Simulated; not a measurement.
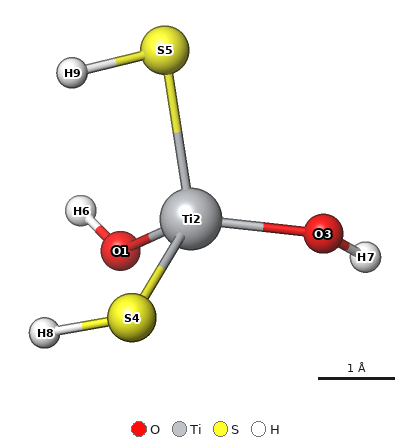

Figure 1. The starting structure (ball-and-stick view, seen at a tilt; atoms are numbered from 1 in the order of the input). Sticks mark near contacts.

# Geometry relaxation of TiH4S2O2

System: TiH4S2O2.
Method: RKS PBE0-D4/def2-SVP.

Figures and captions count atoms from 1; the log counts them from 0 in places.

Input
```yaml
crystal:
  periodic: [false, false, false]
  atoms:
    - { symbol: O, position_ang: [0.207282, 0.640338, -1.456045] }
    - { symbol: Ti, position_ang: [0.278045, -0.145785, 0.141429] }
    - { symbol: O, position_ang: [1.922233, -0.613962, 0.622396] }
    - { symbol: S, position_ang: [-1.128908, -1.984816, 0.094426] }
    - { symbol: S, position_ang: [-0.451695, 1.358586, 1.735172] }
    - { symbol: H, position_ang: [-0.000607, 1.549837, -1.732176] }
    - { symbol: H, position_ang: [2.789309, -0.550121, 0.184249] }
    - { symbol: H, position_ang: [-1.781531, -1.429667, -0.968749] }
    - { symbol: H, position_ang: [-1.745527, 1.129389, 1.362197] }
basis:
  gaussian: { orbitals: def2-SVP }
hamiltonian:
  xc: pbe0
  dispersion: d4
output:
  forces: true
relax:
  f_tol: 0.003
  max_steps: 120
```

Run on 1 thread of Intel Xeon @ 2.50GHz (Skylake/Cascade Lake), 189 GiB of memory available, shared host.

Launched with:
```bash
dft run input.yaml --threads 1 --pin off --max-ram 2560MiB --backend cpu --events-out ev --progress --plain --runs-dir out
```

What the program printed
```
The last accepted step is kept in [file] (removed where the run ends without a failure and the disk answers)
Engine: dft, x86_64-unknown-linux-gnu
Functional definition: PBE0
  parameter a = 0.25
  parameter kappa = 0.804
  parameter beta = 0.06672455060314922
  exchange = (1 - a)*pbe_x(kappa = kappa, mu = beta*pi^2/3) + a*exact_x
  correlation = pbe_c(beta = beta)
1244 factors; integrals over basis functions are off by at most 2.1e-4 eV
mean field evaluation 1: about -48909.3874 eV, gradient 7.5e1 eV
mean field evaluation 2: about -48652.8202 eV, gradient 3.9e2 eV
mean field evaluation 4: about -48916.6087 eV, gradient 3.7e1 eV
mean field evaluation 8: about -48919.9464 eV, gradient 4.8e-1 eV
mean field evaluation 16: about -48919.9854 eV, gradient 4.5e-4 eV
mean field -48919.98538502 eV, -1797.7763037423 hartree, gradient 5.9e-5 eV, S^2 0.000000; 0 other end points of the search recorded, 0 dependent functions left out
the calculation of the forces begins
reference -48919.98545778 eV, -1797.7763064162 hartree; 37, 37 occupied and 78, 78 virtual orbitals, 1244 factors
relax step   1: F+E_penalty+E_count = -48920.21121979 eV  Δ(F+E_penalty+E_count) = +0.000e0 eV  max|allowed force component| = 5.075e-1 eV/Å  Δτ_max = 0.0000 Å  (32 SCF iters, accepted)
these checks for a lower state are left out or cut short: starts, cluster_reference, orbital_swaps, neighbouring_geometries, increment
1244 factors; integrals over basis functions are off by at most 2.2e-4 eV
mean field -48920.00730271 eV, -1797.7771092026 hartree, gradient 8.2e-6 eV, S^2 0.000000; 0 other end points of the search recorded, 0 dependent functions left out
[... from here on the field's lines of each further geometry are left out, up to the last ...]
relax step   2: F+E_penalty+E_count = -48920.23537415 eV  Δ(F+E_penalty+E_count) = -2.415e-2 eV  max|allowed force component| = 1.773e-1 eV/Å  Δτ_max = 0.0275 Å  (37 SCF iters, accepted)
relax step   3: F+E_penalty+E_count = -48920.23785974 eV  Δ(F+E_penalty+E_count) = -2.486e-3 eV  max|allowed force component| = 6.342e-2 eV/Å  Δτ_max = 0.0142 Å  (38 SCF iters, accepted)
relax step   4: F+E_penalty+E_count = -48920.23940676 eV  Δ(F+E_penalty+E_count) = -1.547e-3 eV  max|allowed force component| = 5.375e-2 eV/Å  Δτ_max = 0.0279 Å  (36 SCF iters, accepted)
relax step   5: F+E_penalty+E_count = -48920.24074431 eV  Δ(F+E_penalty+E_count) = -1.338e-3 eV  max|allowed force component| = 5.420e-2 eV/Å  Δτ_max = 0.0216 Å  (36 SCF iters, accepted)
relax step   6: F+E_penalty+E_count = -48920.24143080 eV  Δ(F+E_penalty+E_count) = -6.865e-4 eV  max|allowed force component| = 6.406e-2 eV/Å  Δτ_max = 0.0188 Å  (36 SCF iters, accepted)
relax step   7: F+E_penalty+E_count = -48920.23336361 eV  Δ(F+E_penalty+E_count) = +8.067e-3 eV  max|allowed force component| = 4.946e-1 eV/Å  Δτ_max = 0.0770 Å  (36 SCF iters, rejected (line search))
relax step   8: F+E_penalty+E_count = -48920.24191075 eV  Δ(F+E_penalty+E_count) = -4.799e-4 eV  max|allowed force component| = 1.578e-2 eV/Å  Δτ_max = 0.0385 Å  (36 SCF iters, accepted)
relax step   9: F+E_penalty+E_count = -48920.22381698 eV  Δ(F+E_penalty+E_count) = +1.809e-2 eV  max|allowed force component| = 5.005e-1 eV/Å  Δτ_max = 0.0572 Å  (34 SCF iters, rejected (line search))
relax step  10: F+E_penalty+E_count = -48920.24232579 eV  Δ(F+E_penalty+E_count) = -4.150e-4 eV  max|allowed force component| = 1.102e-2 eV/Å  Δτ_max = 0.0286 Å  (36 SCF iters, accepted)
relax step  11: F+E_penalty+E_count = -48920.24237572 eV  Δ(F+E_penalty+E_count) = -4.994e-5 eV  max|allowed force component| = 9.801e-3 eV/Å  Δτ_max = 0.0079 Å  (38 SCF iters, accepted)
relax step  12: F+E_penalty+E_count = -48920.24238147 eV  Δ(F+E_penalty+E_count) = -5.749e-6 eV  max|allowed force component| = 7.281e-3 eV/Å  Δτ_max = 0.0031 Å  (29 SCF iters, accepted)
the calculation of the forces begins
reference -48920.01426077 eV, -1797.7773649068 hartree; 37, 37 occupied and 78, 78 virtual orbitals, 1244 factors
relax step  13: F+E_penalty+E_count = -48920.24238717 eV  Δ(F+E_penalty+E_count) = -5.698e-6 eV  max|allowed force component| = 2.863e-3 eV/Å  Δτ_max = 0.0015 Å  (24 SCF iters, accepted)
```

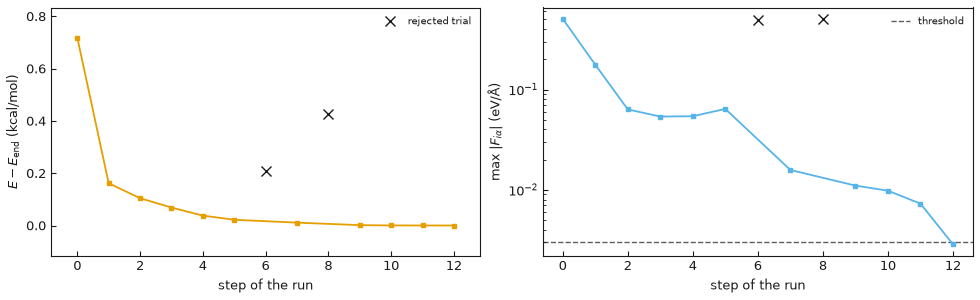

Figure 2. Progress of the relaxation, step by step (the first geometry is step 0 here and step 1 in the log).

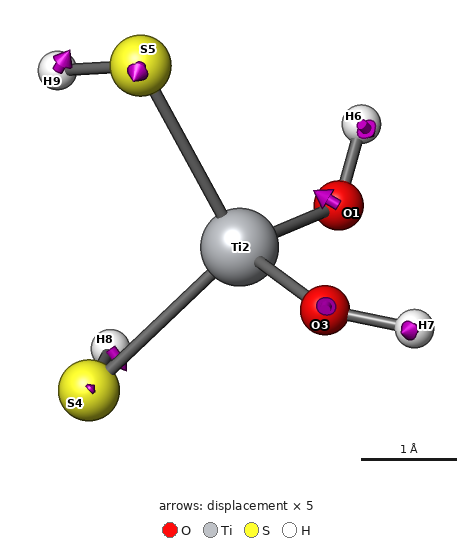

Figure 3. The starting structure with the displacements as pink arrows, magnified 5 times (ball-and-stick view, seen at a tilt). The two geometries are laid on each other by the best rigid fit. Over 12 geometry steps the energy falls by 0.72 kcal/mol. The largest force component goes from 0.51 to 0.0029 eV/Å. The line search rejected the trial steps at points 6, 8 (counted from 0) and went back. The largest move after the best rigid fit is that of O1, 0.064 Å. Largest moves by element: O 0.064 Å, H 0.059 Å, S 0.056 Å, Ti 0.015 Å. Among the contacts that change: O1–Ti2 1.782 → 1.757 Å, Ti2–O3 1.776 → 1.752 Å, Ti2–S5 2.310 → 2.293 Å, Ti2–S4 2.316 → 2.300 Å. Among the angles that change: Ti2–O1–H6 132.5° → 139.3°, Ti2–O3–H7 133.3° → 139.7°. (Atoms are counted from 1 in the order of the input.)

```
1244 factors; integrals over basis functions are off by at most 2.2e-4 eV
mean field -48920.01418899 eV, -1797.7773622689 hartree, gradient 6.6e-5 eV, S^2 0.000000; 1 other end points of the search recorded, 0 dependent functions left out
the calculation of the forces begins
reference -48920.01426077 eV, -1797.7773649068 hartree; 37, 37 occupied and 78, 78 virtual orbitals, 1244 factors
Total energy: -48920.24245895 eV, -1797.7857510352 hartree
Atom 0 at     0.155896     0.656723    -1.422043 Å, force    -0.000145     0.001141    -0.002863 eV/Å
Atom 1 at     0.266020    -0.136773     0.142208 Å, force    -0.002238    -0.001834     0.000925 eV/Å
Atom 2 at     1.897942    -0.590495     0.588293 Å, force     0.002385    -0.001321     0.000096 eV/Å
Atom 3 at    -1.121765    -1.970186     0.089659 Å, force     0.001021     0.001201     0.000279 eV/Å
Atom 4 at    -0.433382     1.318929     1.769817 Å, force    -0.001734     0.000167     0.000498 eV/Å
Atom 5 at     0.002158     1.533601    -1.785014 Å, force     0.000288     0.000044     0.000555 eV/Å
Atom 6 at     2.789118    -0.570045     0.227193 Å, force    -0.001327     0.000484     0.000129 eV/Å
Atom 7 at    -1.746660    -1.466202    -1.000152 Å, force     0.000320    -0.000108     0.000410 eV/Å
Atom 8 at    -1.720726     1.178248     1.372938 Å, force     0.001431     0.000225    -0.000030 eV/Å
Dipole moment:     0.225723     0.393885    -0.610702 e Å
```

Trajectory as extended XYZ (Å, eV, eV/Å), 13 frames, from step=1 to step=13
```
9
Properties=species:S:1:pos:R:3:forces:R:3 step=1 energy=-48920.21122
O     0.2073    0.6403   -1.4560   -0.1033   0.2394   0.3944
Ti    0.2780   -0.1458    0.1414    0.3539   0.0375  -0.1663
O     1.9222   -0.6140    0.6224   -0.0967   0.2248  -0.4496
S    -1.1289   -1.9848    0.0944    0.0145   0.3502  -0.2229
S    -0.4517    1.3586    1.7352   -0.1987  -0.2211  -0.2600
H    -0.0006    1.5498   -1.7322    0.1224  -0.5075   0.1498
H     2.7893   -0.5501    0.1842   -0.4910  -0.0451   0.2565
H    -1.7815   -1.4297   -0.9687    0.1330  -0.1323   0.2152
H    -1.7455    1.1294    1.3622    0.2658   0.0541   0.0828
9
Properties=species:S:1:pos:R:3:forces:R:3 step=2 energy=-48920.23537
O     0.2002    0.6301   -1.4400   -0.0036   0.0706   0.1773
Ti    0.2805   -0.1420    0.1495    0.1296   0.0063  -0.1635
O     1.9160   -0.6058    0.6149   -0.0603   0.0882  -0.1462
S    -1.1219   -1.9582    0.0951   -0.0783   0.0098  -0.0838
S    -0.4524    1.3486    1.7264   -0.1031   0.0047  -0.0031
H     0.0063    1.5337   -1.7171    0.0271  -0.1240   0.0073
H     2.7720   -0.5508    0.1725   -0.0981  -0.0270   0.0856
H    -1.7693   -1.4336   -0.9780    0.0742  -0.0436   0.1000
H    -1.7427    1.1318    1.3596    0.1125   0.0152   0.0265
9
Properties=species:S:1:pos:R:3:forces:R:3 step=3 energy=-48920.23786
O     0.2046    0.6384   -1.4355   -0.0138  -0.0203   0.0465
Ti    0.2737   -0.1469    0.1414    0.0634   0.0099   0.0287
O     1.9042   -0.6019    0.6114   -0.0484   0.0208  -0.0600
S    -1.1240   -1.9674    0.0998   -0.0185  -0.0167  -0.0103
S    -0.4463    1.3472    1.7212   -0.0073   0.0107   0.0197
H     0.0041    1.5386   -1.7091    0.0050   0.0149  -0.0418
H     2.7605   -0.5508    0.1751    0.0398  -0.0131   0.0230
H    -1.7569   -1.4367   -0.9727   -0.0102  -0.0112  -0.0098
H    -1.7314    1.1333    1.3512   -0.0100   0.0051   0.0040
9
Properties=species:S:1:pos:R:3:forces:R:3 step=4 energy=-48920.23941
O     0.2059    0.6374   -1.4306   -0.0387   0.0138   0.0057
Ti    0.2699   -0.1438    0.1457    0.0537   0.0120   0.0166
O     1.9046   -0.5928    0.5983   -0.0026  -0.0050  -0.0124
S    -1.1336   -1.9620    0.1055    0.0001  -0.0193  -0.0020
S    -0.4535    1.3447    1.7309    0.0034   0.0100   0.0117
H     0.0231    1.5336   -1.7289    0.0033  -0.0009  -0.0280
H     2.7673   -0.5509    0.1734    0.0013  -0.0085   0.0235
H    -1.7570   -1.4360   -0.9742   -0.0153  -0.0059  -0.0194
H    -1.7380    1.1236    1.3629   -0.0051   0.0038   0.0043
9
Properties=species:S:1:pos:R:3:forces:R:3 step=5 energy=-48920.24074
O     0.1958    0.6399   -1.4299   -0.0223   0.0542  -0.0094
Ti    0.2707   -0.1341    0.1479   -0.0311  -0.0126  -0.0039
O     1.9034   -0.5895    0.5949    0.0384  -0.0035   0.0024
S    -1.1351   -1.9543    0.1033    0.0125  -0.0053   0.0066
S    -0.4517    1.3507    1.7398    0.0179  -0.0024   0.0039
H     0.0241    1.5311   -1.7504    0.0032  -0.0295  -0.0101
H     2.7733   -0.5622    0.1839   -0.0112  -0.0080   0.0206
H    -1.7541   -1.4498   -0.9894   -0.0010   0.0039  -0.0069
H    -1.7378    1.1221    1.3828   -0.0064   0.0032  -0.0033
9
Properties=species:S:1:pos:R:3:forces:R:3 step=6 energy=-48920.24143
O     0.1846    0.6451   -1.4290   -0.0134   0.0641  -0.0178
Ti    0.2706   -0.1311    0.1466   -0.0483  -0.0059  -0.0051
O     1.9023   -0.5880    0.5939    0.0504  -0.0021  -0.0075
S    -1.1349   -1.9532    0.1010    0.0162   0.0106   0.0002
S    -0.4467    1.3506    1.7450    0.0141  -0.0146  -0.0007
H     0.0154    1.5309   -1.7663    0.0075  -0.0540   0.0097
H     2.7798   -0.5724    0.1982   -0.0309  -0.0040   0.0223
H    -1.7474   -1.4556   -0.9990    0.0042   0.0015   0.0047
H    -1.7352    1.1275    1.3925    0.0003   0.0043  -0.0058
9
Properties=species:S:1:pos:R:3:forces:R:3 step=7 energy=-48920.23336 accepted=F
O     0.1804    0.6710   -1.4301    0.0156  -0.4665   0.1933
Ti    0.2548   -0.1292    0.1327    0.3972  -0.0233   0.1121
O     1.8861   -0.5827    0.5968   -0.4496   0.0063   0.0753
S    -1.0906   -1.9814    0.0784   -0.1036  -0.0581  -0.0359
S    -0.4287    1.2932    1.7897   -0.1079   0.0378  -0.0374
H    -0.0102    1.5273   -1.7990   -0.0890   0.4946  -0.2190
H     2.7697   -0.5757    0.2323    0.3016   0.0141  -0.1297
H    -1.7615   -1.4612   -0.9769    0.0027  -0.0186   0.0009
H    -1.7113    1.1926    1.3590    0.0329   0.0137   0.0403
9
Properties=species:S:1:pos:R:3:forces:R:3 step=8 energy=-48920.24191
O     0.1642    0.6535   -1.4194    0.0013   0.0115   0.0025
Ti    0.2687   -0.1305    0.1508   -0.0056   0.0094  -0.0115
O     1.9012   -0.5887    0.5927    0.0076  -0.0036  -0.0023
S    -1.1311   -1.9553    0.1005   -0.0005   0.0004  -0.0069
S    -0.4397    1.3354    1.7654    0.0035  -0.0158  -0.0147
H    -0.0033    1.5309   -1.7759    0.0026  -0.0114   0.0028
H     2.7837   -0.5802    0.2099   -0.0033   0.0007   0.0066
H    -1.7355   -1.4590   -1.0048    0.0044  -0.0042   0.0109
H    -1.7196    1.1476    1.3636   -0.0099   0.0130   0.0127
9
Properties=species:S:1:pos:R:3:forces:R:3 step=9 energy=-48920.22382 accepted=F
O     0.1780    0.6759   -1.4226   -0.0152  -0.1611  -0.1079
Ti    0.2563   -0.1344    0.1303    0.2575  -0.4586  -0.1809
O     1.8820   -0.5894    0.6025   -0.0411   0.0105  -0.0059
S    -1.1075   -1.9899    0.0803    0.0737   0.0063   0.1143
S    -0.4141    1.3074    1.7226   -0.0414   0.3838   0.5005
H    -0.0131    1.5422   -1.7824   -0.0270   0.1939  -0.0782
H     2.7723   -0.5725    0.2413    0.0467   0.0075  -0.0189
H    -1.7506   -1.4654   -0.9808   -0.1068   0.0456  -0.1515
H    -1.7147    1.1800    1.3917   -0.1463  -0.0280  -0.0713
9
Properties=species:S:1:pos:R:3:forces:R:3 step=10 energy=-48920.24233
O     0.1632    0.6559   -1.4215   -0.0076   0.0107   0.0028
Ti    0.2669   -0.1330    0.1459    0.0084  -0.0045  -0.0110
O     1.8988   -0.5899    0.5905   -0.0099   0.0024   0.0049
S    -1.1218   -1.9655    0.0917    0.0004  -0.0019   0.0029
S    -0.4378    1.3226    1.7716    0.0068   0.0014  -0.0014
H     0.0000    1.5303   -1.7868    0.0032  -0.0092   0.0049
H     2.7854   -0.5754    0.2181    0.0036   0.0006  -0.0001
H    -1.7420   -1.4645   -1.0020   -0.0009   0.0013  -0.0020
H    -1.7242    1.1732    1.3755   -0.0039  -0.0008  -0.0009
9
Properties=species:S:1:pos:R:3:forces:R:3 step=11 energy=-48920.24238
O     0.1584    0.6576   -1.4221   -0.0009  -0.0006  -0.0021
Ti    0.2665   -0.1347    0.1428   -0.0033  -0.0098  -0.0010
O     1.8981   -0.5905    0.5885   -0.0014   0.0011   0.0030
S    -1.1219   -1.9680    0.0913    0.0016   0.0015  -0.0004
S    -0.4349    1.3206    1.7696   -0.0008   0.0023   0.0017
H     0.0026    1.5340   -1.7852   -0.0003   0.0029  -0.0010
H     2.7882   -0.5723    0.2248    0.0023   0.0004  -0.0011
H    -1.7467   -1.4678   -1.0002    0.0015   0.0017   0.0007
H    -1.7219    1.1749    1.3734    0.0014   0.0006   0.0002
9
Properties=species:S:1:pos:R:3:forces:R:3 step=12 energy=-48920.24238
O     0.1565    0.6569   -1.4221   -0.0023   0.0019  -0.0058
Ti    0.2660   -0.1372    0.1418   -0.0017   0.0005   0.0073
O     1.8979   -0.5904    0.5883    0.0027  -0.0024  -0.0009
S    -1.1222   -1.9705    0.0903    0.0031   0.0049  -0.0020
S    -0.4336    1.3189    1.7693   -0.0020  -0.0016  -0.0014
H     0.0019    1.5338   -1.7848    0.0011  -0.0027   0.0019
H     2.7890   -0.5701    0.2269   -0.0020   0.0009   0.0006
H    -1.7458   -1.4651   -0.9996   -0.0014  -0.0018  -0.0001
H    -1.7210    1.1777    1.3727    0.0024   0.0003   0.0003
9
Properties=species:S:1:pos:R:3:forces:R:3 step=13 energy=-48920.24239
O     0.1559    0.6567   -1.4220   -0.0001   0.0011  -0.0029
Ti    0.2660   -0.1368    0.1422   -0.0022  -0.0018   0.0009
O     1.8979   -0.5905    0.5883    0.0024  -0.0013   0.0001
S    -1.1218   -1.9702    0.0897    0.0010   0.0012   0.0003
S    -0.4334    1.3189    1.7698   -0.0017   0.0002   0.0005
H     0.0022    1.5336   -1.7850    0.0003   0.0000   0.0006
H     2.7891   -0.5700    0.2272   -0.0013   0.0005   0.0001
H    -1.7467   -1.4662   -1.0002    0.0003  -0.0001   0.0004
H    -1.7207    1.1782    1.3729    0.0014   0.0002   0.0000
```

Results in brief

| quantity | value |
| --- | --- |
| outcome | converged |
| total energy | −48920.2425 eV |
| mean-field energy | −48920.0143 eV |
| largest force (length of the vector) at the end | 0.003 eV/Å |
| wall time | 5.5 min |
| peak memory | 0.31 GiB |
